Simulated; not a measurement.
**B2SbN: how the settings move a single-point run**

Question: which choices in the input matter for B2SbN? The cell is built on a prototype (ordering on zincblende) and needn't be the phase found in nature.

Computed with an electronic-structure code (reference: DFT, PBE, plane waves, PAW, unless a step's input says otherwise).

### Step 1. The structure to begin with

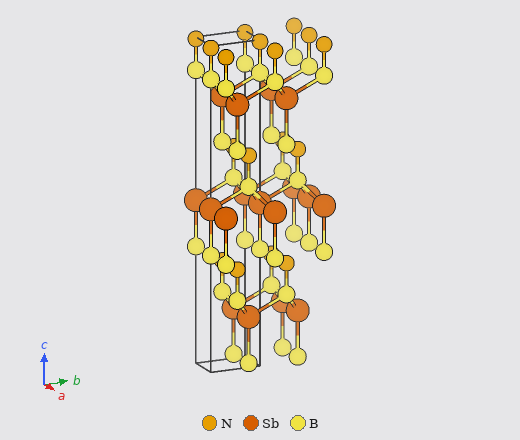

Start, viewed slightly off an axis; nitrogen amber, antimony orange, boron yellow. 2×2×1 cells are drawn. The cell drawn here is the conventional one.

Coordinates:

```
N Sb B
1.0
     1.62376    0.93748    5.32281
    -1.62376    0.93748    5.32281
     0.00000   -1.87495    5.32281
N Sb B
1 1 2
Direct
  0.00597 0.00597 0.00597
  0.50043 0.50043 0.50043
  0.64195 0.64195 0.64195
  0.10165 0.10165 0.10165
```

### Step 2. The reference run

The input, input.yaml:

```yaml
crystal:
  lattice:
    - [1.6237561298, 0.9374760386, 5.3228133991]
    - [-1.6237561298, 0.9374760386, 5.3228133991]
    - [0.0, -1.8749520772, 5.3228133991]
  atoms:
    - { symbol: "N", position: [0.0059703811, 0.0059703811, 0.0059703811] }
    - { symbol: Sb, position: [0.5004286975, 0.5004286975, 0.5004286975] }
    - { symbol: B, position: [0.6419502601, 0.6419502601, 0.6419502601] }
    - { symbol: B, position: [0.1016506613, 0.1016506613, 0.1016506613] }
kpoints:
  mp_grid: { grid: [6, 6, 6] }
hamiltonian:
  xc: pbe
scf:
  occupations: { method: fermi_dirac, width: 0.02 }
  n_extra_bands: 5
output:
  forces: true
  stress: true
  eigenvalues: true
```

Launch:

```
$ dft run input.yaml --threads 4 --pin off --max-ram 3686MiB --backend cpu --events-out ev --progress --plain --runs-dir out
```

The main lines of its log:

```text
[...]
Basis set: ecut = 420 eV, 971 PW (Γ), FFT grids on a1−a3, a2−a3, a3, exchange–correlation on 48×48×80 points (8 copies of the dense FFT grid, shifted against one another)
[...]
k-points: 32 of 216 (time reversal used)
[...]
SCF iter   1: F=—  HF=-7177.168144 eV  |F-HF|=—  |Δ(HF+E_count)|=         —  Δρ=6.72e-3  dr2=6.26e-2  ethr=1.77e-3  ⟨swp⟩=6.1  Hψ=3207  notcnv=0
preconditioner: auto → Kerker (q_TF=auto, 2.458 Å⁻¹)  [metal: Δε(μ)=0.032 eV  Ē_g=11.048 eV  σ=0.020 eV  W_gap=0.34  n_scr=16 (ndim 8)  ℏωp=21.3 eV  f_vac=0.000  D(μ)=1.71/eV (n_scr^D=16)]
SCF iter   2: F=—  HF=-7177.160491 eV  |F-HF|=—  |Δ(HF+E_count)|=   7.65e-3  Δρ=3.16e-3  dr2=1.22e-2  ethr=2.41e-4  ⟨swp⟩=1.9  Hψ=886  notcnv=0  defer=5
[...]
SCF iter   7: F=—  HF=-7177.158486 eV  |F-HF|=—  |Δ(HF+E_count)|=   7.40e-7  Δρ=2.26e-5  dr2=2.98e-7  ethr=1.49e-8  ⟨swp⟩=2.4  Hψ=894  notcnv=0  defer=19
SCF iter   8: F=-7177.158487 eV  HF=-7177.158487 eV  |F-HF|=7.92e-9  |Δ(HF+E_count)|=   1.73e-7  Δρ=5.30e-6  dr2=1.18e-8  ethr=3.85e-10  ⟨swp⟩=7.8  Hψ=2669  notcnv=0
[...]
SCF converged after 8 iterations
Free energy (F): -7177.158487 eV
[...]
E sigma→0 (E₀):  -7177.157040 eV
[...]
Fermi energy:    11.685642 eV
[...]
  P = ⅓ Tr σ = 1.4926 GPa (14.926 kbar)
[...]
```

It took 0.99 s on 4 threads of Arm Neoverse V1, shared host; peak memory 0.35 GiB.

### Step 3. Changed: dr2_threshold 1.0e-12

input.yaml: that of step 2 with these lines changed.

```diff
@@ -17,2 +17,4 @@
   n_extra_bands: 5
+  convergence: { dr2_threshold: 1.0e-12 }
+  max_iter: 76
 output:
```

Launch:

```
$ dft run input.yaml --threads 4 --pin off --max-ram 3686MiB --backend cpu --events-out ev --progress --plain --runs-dir out
```

Output:

```text
Warning: RAYON_NUM_THREADS=4 ignored (pool sized by the plan → 4); use --threads N
basis.fft_grid_basis auto: the FFT boxes are laid along the combinations [[1, 0, -1], [0, 1, -1], [0, 0, 1]] of the cell's own vectors, 3.248, 3.248 and 5.643 Å long. The dense box has 24×24×40 points. Along the cell's own vectors, as sized, it would have 40×40×40, 2.78 times as many. Of the 6 symmetry operations that the crystal satisfies within crystal.symmetry.tolerance (time reversal apart; of a slab, those that keep its plane) the dense box along the cell's own vectors carries 6, and the one as laid loses 4 of those. basis.fft_grid_basis: typed keeps the cell's own vectors: state it where this run's energies or levels are differenced outside the engine with another run's, or held beside a run that keeps those vectors.
scf.n_extra_bands = 5 over 13 filled bands (N_el = 26.0): the run solves 18 bands
Engine: dft, aarch64-unknown-linux-gnu
Pseudopotentials: kind: paw
Pseudopotential: N, paw, valence charge 5, recommended cutoff 420 eV (normal), N.paw
Pseudopotential: Sb, paw, valence charge 15, recommended cutoff 420 eV (normal), Sb.paw
Pseudopotential: B, paw, valence charge 3, recommended cutoff 420 eV (normal), B.paw
Functional definition: PBE
  parameter kappa = 0.804
  parameter beta = 0.06672455060314922
  exchange = pbe_x(kappa = kappa, mu = beta*pi^2/3)
  correlation = pbe_c(beta = beta)
Crystal: 4 atoms, lattice volume = 48.615 Å³
Basis set: ecut = 420 eV, 971 PW (Γ), FFT grids on a1−a3, a2−a3, a3, exchange–correlation on 48×48×80 points (8 copies of the dense FFT grid, shifted against one another)
Bands: 18, of which v1, the nominal top of the filled ones, is band 13 counted from 1 (12 counted from 0)
Symmetry: 6 space group operations
Space group: R3m (ITA 160), of the structure as read, at distance tolerance 3.6e-5 Å
k-points: 32 of 216 (time reversal used)
Non-local potential: N, projectors of the file, l = 0: 2, l = 1: 2, l = 2: 1
Non-local potential: Sb, projectors of the file, l = 0: 2, l = 1: 2, l = 2: 2, l = 3: 2
Non-local potential: B, projectors of the file, l = 0: 2, l = 1: 2, l = 2: 1
PAW form: soft (Blöchl's): semilocal exchange-correlation on the pseudo side does not see the compensation charge
PAW one-centre angular grid: N, 110 points (default); XC on 64 Gauss nodes
PAW one-centre angular grid: Sb, 590 points (default); XC on 64 Gauss nodes
PAW one-centre angular grid: B, 110 points (default); XC on 64 Gauss nodes
Initial density: superposition of atomic densities (neutral atoms: chi_scale 0, normalization atom), corrected by the library's trained network
Initial wavefunctions: pseudopotential atomic-orbital guess
Functional: x = pbe(κ = 0.804, μ = 0.2195149727645171), c = pbe(β = 0.06672455060314922)
SCF iter   1: F=—  HF=-7177.168144 eV  |F-HF|=—  |Δ(HF+E_count)|=         —  Δρ=6.72e-3  dr2=6.26e-2  ethr=1.77e-3  ⟨swp⟩=6.1  Hψ=3207  notcnv=0
preconditioner: auto → Kerker (q_TF=auto, 2.458 Å⁻¹)  [metal: Δε(μ)=0.032 eV  Ē_g=11.048 eV  σ=0.020 eV  W_gap=0.34  n_scr=16 (ndim 8)  ℏωp=21.3 eV  f_vac=0.000  D(μ)=1.71/eV (n_scr^D=16)]
SCF iter   2: F=—  HF=-7177.160491 eV  |F-HF|=—  |Δ(HF+E_count)|=   7.65e-3  Δρ=3.16e-3  dr2=1.22e-2  ethr=2.41e-4  ⟨swp⟩=1.9  Hψ=886  notcnv=0  defer=5
SCF iter   3: F=—  HF=-7177.158888 eV  |F-HF|=—  |Δ(HF+E_count)|=   1.60e-3  Δρ=1.49e-3  dr2=2.72e-3  ethr=4.69e-5  ⟨swp⟩=2.5  Hψ=802  notcnv=0  defer=19
SCF iter   4: F=—  HF=-7177.158496 eV  |F-HF|=—  |Δ(HF+E_count)|=   3.92e-4  Δρ=6.44e-4  dr2=4.03e-4  ethr=1.04e-5  ⟨swp⟩=2.2  Hψ=882  notcnv=0  defer=19
SCF iter   5: F=—  HF=-7177.158474 eV  |F-HF|=—  |Δ(HF+E_count)|=   2.26e-5  Δρ=2.90e-4  dr2=6.54e-5  ethr=1.55e-6  ⟨swp⟩=2.4  Hψ=791  notcnv=0  defer=19
SCF iter   6: F=—  HF=-7177.158485 eV  |F-HF|=—  |Δ(HF+E_count)|=   1.11e-5  Δρ=7.36e-5  dr2=3.88e-6  ethr=2.51e-7  ⟨swp⟩=2.0  Hψ=743  notcnv=0  defer=19
SCF iter   7: F=—  HF=-7177.158489 eV  |F-HF|=—  |Δ(HF+E_count)|=   4.21e-6  Δρ=2.26e-5  dr2=2.98e-7  ethr=1.49e-8  ⟨swp⟩=2.4  Hψ=891  notcnv=0  defer=19
SCF iter   8: F=—  HF=-7177.158487 eV  |F-HF|=—  |Δ(HF+E_count)|=   2.53e-6  Δρ=5.23e-6  dr2=1.15e-8  ethr=1.14e-9  ⟨swp⟩=2.2  Hψ=814  notcnv=0  defer=19
SCF iter   9: F=—  HF=-7177.158487 eV  |F-HF|=—  |Δ(HF+E_count)|=   1.13e-8  Δρ=1.19e-6  dr2=7.29e-10  ethr=4.43e-11  ⟨swp⟩=2.1  Hψ=833  notcnv=0  defer=19
SCF iter  10: F=—  HF=-7177.158487 eV  |F-HF|=—  |Δ(HF+E_count)|=  3.73e-10  Δρ=3.58e-7  dr2=7.45e-11  ethr=2.80e-12  ⟨swp⟩=2.0  Hψ=934  notcnv=0  defer=19
SCF iter  11: F=—  HF=-7177.158487 eV  |F-HF|=—  |Δ(HF+E_count)|=  3.55e-11  Δρ=1.17e-7  dr2=8.47e-12  ethr=1.00e-12  ⟨swp⟩=2.0  Hψ=838  notcnv=0  defer=19
SCF iter  12: F=—  HF=-7177.158487 eV  |F-HF|=—  |Δ(HF+E_count)|=  5.46e-12  Δρ=5.41e-8  dr2=3.30e-12  ethr=1.00e-12  ⟨swp⟩=7.4  Hψ=2565  notcnv=0
SCF iter  13: F=-7177.158487 eV  HF=-7177.158487 eV  |F-HF|=1.82e-12  |Δ(HF+E_count)|=    0.00e0  Δρ=1.96e-8  dr2=2.00e-13  ethr=1.00e-12  ⟨swp⟩=4.0  Hψ=2178  notcnv=0
SCF 1 converged in 13 iterations: F = -7177.158487 eV  dr2 = 2.00e-13
SCF converged after 13 iterations
Free energy (F): -7177.158487 eV
Harris-Foulkes:  -7177.158487 eV  (|F-HF|=1.82e-12)
Internal energy: -7177.155594 eV  (E = F + TS)
E sigma→0 (E₀):  -7177.157040 eV
Entropy (-TS):   -0.002892 eV (-0.723 meV/atom)
Fermi energy:    11.685637 eV
--- Per-component energies (eV) ---
  E_band       = -118.784345
  E_kinetic    = 428.389559
  E_local      = -1830.899560  (includes V_loc(G=0)·N_el)
  E_nonlocal   = 434.283592
  E_hartree    = 809.687488
  E_xc         = -260.688001
  E_vxc        = -246.397699  (∫ρ·V_xc dr)
  E_paw        = -4862.108651  (= ΣΔE_a)
  E_vpaw       = -523.535289  (= ΣTr[D̂ρ^β])
  E_aug_tail   = 0.000083  (compensation charges beyond the density's cutoff)
  E_ewald      = -1895.820104
  E_smearing   = -0.002892  (= −TS)
  E_closure    = 0.000000  (closes the sum)
  Σ components = -7177.158487   (vs F -7177.158487, Δ=0.00e0)
--- Forces (eV/Å), atoms counted from 1 ---
  atom   1  N     -0.00000000    -0.00000000    -0.14457522
  atom   2  Sb     0.00000000    -0.00000000     0.21938558
  atom   3  B      0.00000000     0.00000000     0.11182352
  atom   4  B      0.00000000    -0.00000000    -0.18663407
  max |Σ_I F_I| component: 1.92e-7 eV/Å
--- Stress (GPa, compression-positive) ---
        1.144370       0.000000       0.000000
        0.000000       1.144370      -0.000000
        0.000000      -0.000000       2.188606
  P = ⅓ Tr σ = 1.4924 GPa (14.924 kbar)
--- Band table (eV; the first three rows and the last of 32) ---
  k-point 0: bands = ["-17.9994", "-17.9994", "-17.9819", "-17.9002", "-17.9002", "-6.4555", "-2.2227", "1.5747", "7.0631", "7.0631", "8.7660", "10.3745", "12.5498", "12.5498", "14.4343", "14.4343", "14.9018", "16.6696"]
  k-point 1: bands = ["-18.0092", "-17.9738", "-17.9606", "-17.9126", "-17.8999", "-6.1806", "-1.8427", "1.9755", "5.5607", "6.7163", "8.3789", "9.9852", "11.3672", "11.7122", "13.9474", "15.0306", "15.3116", "16.4733"]
  k-point 2: bands = ["-18.0309", "-17.9457", "-17.9403", "-17.9082", "-17.8811", "-5.5366", "-0.7748", "2.6837", "4.0951", "6.1323", "6.1441", "7.3475", "9.9595", "12.4065", "13.9681", "15.5288", "16.3989", "16.6661"]
  k-point 31: bands = ["-17.9994", "-17.9994", "-17.9812", "-17.9001", "-17.9001", "-6.2721", "-3.1039", "4.1211", "5.7179", "7.1181", "7.1181", "11.3386", "11.9145", "11.9145", "14.3833", "15.1524", "15.1524", "17.0340"]
```

Run time: 1.3 s. Hardware: 4 threads of Arm Neoverse V1, shared host; peak memory 0.35 GiB.

With the changed convergence setting the energy agrees within 0.5 meV/atom. Cost: 13 SCF cycles against 8.

### Step 4. Changed: mp_grid.grid [4, 4, 4]

input.yaml: that of step 2 with these lines changed.

```diff
@@ -11,3 +11,3 @@
 kpoints:
-  mp_grid: { grid: [6, 6, 6] }
+  mp_grid: { grid: [4, 4, 4] }
 hamiltonian:
```

Launch:

```
$ dft run input.yaml --threads 4 --pin off --max-ram 3686MiB --backend cpu --events-out ev --progress --plain --runs-dir out
```

Output:

```text
Warning: RAYON_NUM_THREADS=4 ignored (pool sized by the plan → 4); use --threads N
basis.fft_grid_basis auto: the FFT boxes are laid along the combinations [[1, 0, -1], [0, 1, -1], [0, 0, 1]] of the cell's own vectors, 3.248, 3.248 and 5.643 Å long. The dense box has 24×24×40 points. Along the cell's own vectors, as sized, it would have 40×40×40, 2.78 times as many. Of the 6 symmetry operations that the crystal satisfies within crystal.symmetry.tolerance (time reversal apart; of a slab, those that keep its plane) the dense box along the cell's own vectors carries 6, and the one as laid loses 4 of those. basis.fft_grid_basis: typed keeps the cell's own vectors: state it where this run's energies or levels are differenced outside the engine with another run's, or held beside a run that keeps those vectors.
scf.n_extra_bands = 5 over 13 filled bands (N_el = 26.0): the run solves 18 bands
Engine: dft, aarch64-unknown-linux-gnu
Pseudopotentials: kind: paw
Pseudopotential: N, paw, valence charge 5, recommended cutoff 420 eV (normal), N.paw
Pseudopotential: Sb, paw, valence charge 15, recommended cutoff 420 eV (normal), Sb.paw
Pseudopotential: B, paw, valence charge 3, recommended cutoff 420 eV (normal), B.paw
Functional definition: PBE
  parameter kappa = 0.804
  parameter beta = 0.06672455060314922
  exchange = pbe_x(kappa = kappa, mu = beta*pi^2/3)
  correlation = pbe_c(beta = beta)
Crystal: 4 atoms, lattice volume = 48.615 Å³
Basis set: ecut = 420 eV, 971 PW (Γ), FFT grids on a1−a3, a2−a3, a3, exchange–correlation on 48×48×80 points (8 copies of the dense FFT grid, shifted against one another)
Bands: 18, of which v1, the nominal top of the filled ones, is band 13 counted from 1 (12 counted from 0)
Symmetry: 6 space group operations
Space group: R3m (ITA 160), of the structure as read, at distance tolerance 3.6e-5 Å
k-points: 13 of 64 (time reversal used)
Non-local potential: N, projectors of the file, l = 0: 2, l = 1: 2, l = 2: 1
Non-local potential: Sb, projectors of the file, l = 0: 2, l = 1: 2, l = 2: 2, l = 3: 2
Non-local potential: B, projectors of the file, l = 0: 2, l = 1: 2, l = 2: 1
PAW form: soft (Blöchl's): semilocal exchange-correlation on the pseudo side does not see the compensation charge
PAW one-centre angular grid: N, 110 points (default); XC on 64 Gauss nodes
PAW one-centre angular grid: Sb, 590 points (default); XC on 64 Gauss nodes
PAW one-centre angular grid: B, 110 points (default); XC on 64 Gauss nodes
Initial density: superposition of atomic densities (neutral atoms: chi_scale 0, normalization atom), corrected by the library's trained network
Initial wavefunctions: pseudopotential atomic-orbital guess
Functional: x = pbe(κ = 0.804, μ = 0.2195149727645171), c = pbe(β = 0.06672455060314922)
SCF iter   1: F=—  HF=-7177.138110 eV  |F-HF|=—  |Δ(HF+E_count)|=         —  Δρ=5.83e-3  dr2=2.74e-2  ethr=1.77e-3  ⟨swp⟩=6.2  Hψ=1306  notcnv=0
preconditioner: auto → none  [insulator: Δε(μ)=0.400 eV  Ē_g=11.015 eV  σ=0.020 eV  W_gap=0.55  n_scr=16 (ndim 8)  ℏωp=21.3 eV  f_vac=0.000  D(μ)=0.92/eV (n_scr^D=2)  ε∞_Penn≈4.7]
SCF iter   2: F=—  HF=-7177.132614 eV  |F-HF|=—  |Δ(HF+E_count)|=   5.50e-3  Δρ=2.45e-3  dr2=3.95e-3  ethr=1.05e-4  ⟨swp⟩=3.0  Hψ=563  notcnv=0  defer=4
SCF iter   3: F=—  HF=-7177.132115 eV  |F-HF|=—  |Δ(HF+E_count)|=   4.99e-4  Δρ=1.15e-3  dr2=3.38e-4  ethr=1.52e-5  ⟨swp⟩=2.9  Hψ=454  notcnv=0  defer=4
SCF iter   4: F=—  HF=-7177.132314 eV  |F-HF|=—  |Δ(HF+E_count)|=   1.98e-4  Δρ=3.58e-4  dr2=3.50e-5  ethr=1.30e-6  ⟨swp⟩=2.2  Hψ=330  notcnv=0  defer=4
SCF iter   5: F=—  HF=-7177.132339 eV  |F-HF|=—  |Δ(HF+E_count)|=   2.54e-5  Δρ=6.81e-5  dr2=1.14e-6  ethr=1.34e-7  ⟨swp⟩=2.0  Hψ=319  notcnv=0  defer=4
SCF iter   6: F=-7177.132340 eV  HF=-7177.132340 eV  |F-HF|=1.52e-8  |Δ(HF+E_count)|=   1.45e-6  Δρ=9.73e-6  dr2=3.61e-8  ethr=3.85e-10  ⟨swp⟩=7.0  Hψ=1166  notcnv=0
SCF 1 converged in 6 iterations: F = -7177.132340 eV  dr2 = 3.61e-8
SCF converged after 6 iterations
Free energy (F): -7177.132340 eV
Harris-Foulkes:  -7177.132340 eV  (|F-HF|=1.52e-8)
Internal energy: -7177.131024 eV  (E = F + TS)
E sigma→0 (E₀):  -7177.131682 eV
Entropy (-TS):   -0.001316 eV (-0.329 meV/atom)
Fermi energy:    11.879738 eV
--- Per-component energies (eV) ---
  E_band       = -119.318431
  E_kinetic    = 428.489006
  E_local      = -1830.390088  (includes V_loc(G=0)·N_el)
  E_nonlocal   = 434.238616
  E_hartree    = 809.168226
  E_xc         = -260.683115
  E_vxc        = -246.394811  (∫ρ·V_xc dr)
  E_paw        = -4862.133647  (= ΣΔE_a)
  E_vpaw       = -523.599749  (= ΣTr[D̂ρ^β])
  E_aug_tail   = 0.000083  (compensation charges beyond the density's cutoff)
  E_ewald      = -1895.820104
  E_smearing   = -0.001316  (= −TS)
  E_closure    = -0.000000  (closes the sum)
  Σ components = -7177.132340   (vs F -7177.132340, Δ=0.00e0)
--- Forces (eV/Å), atoms counted from 1 ---
  atom   1  N      0.00000000    -0.00000000    -0.22466185
  atom   2  Sb     0.00000000    -0.00000000     0.29014315
  atom   3  B      0.00000000     0.00000000     0.19856906
  atom   4  B      0.00000000    -0.00000000    -0.26405113
  max |Σ_I F_I| component: 7.73e-7 eV/Å
--- Stress (GPa, compression-positive) ---
        1.037102       0.000000      -0.000000
        0.000000       1.037102      -0.000000
        0.000000      -0.000000       2.084809
  P = ⅓ Tr σ = 1.3863 GPa (13.863 kbar)
--- Band table (eV; the first three rows and the last of 13) ---
  k-point 0: bands = ["-18.0742", "-18.0742", "-18.0522", "-17.9705", "-17.9705", "-6.4051", "-2.2687", "1.5920", "7.1271", "7.1271", "8.7852", "10.4333", "12.5126", "12.5126", "14.4792", "14.4792", "14.9180", "16.6154"]
  k-point 1: bands = ["-18.0942", "-18.0261", "-18.0136", "-17.9911", "-17.9666", "-5.8215", "-1.4262", "2.4182", "4.6467", "6.4775", "7.6937", "8.2328", "10.5417", "12.3405", "13.8165", "15.2840", "16.0607", "16.3780"]
  k-point 2: bands = ["-18.1160", "-18.0272", "-18.0070", "-17.9582", "-17.9330", "-5.0815", "0.0736", "2.6300", "3.8734", "4.8841", "5.9634", "6.1383", "9.3810", "12.3914", "14.4320", "15.0423", "16.6300", "17.3770"]
  k-point 12: bands = ["-18.0742", "-18.0742", "-18.0515", "-17.9704", "-17.9704", "-6.2124", "-3.1528", "4.1393", "5.7247", "7.1841", "7.1841", "11.4071", "11.8862", "11.8862", "14.3949", "15.1896", "15.1896", "16.9790"]
```

Run time: 0.53 s. Hardware: 4 threads of Arm Neoverse V1, shared host; peak memory 0.31 GiB.

Changing the k-point mesh moves the energy by +6.5 meV/atom, and the largest force goes from 0.22 to 0.29 eV/Å. Sampling errors of the energy have no fixed sign.

(Part 1 of 2 ends here.)
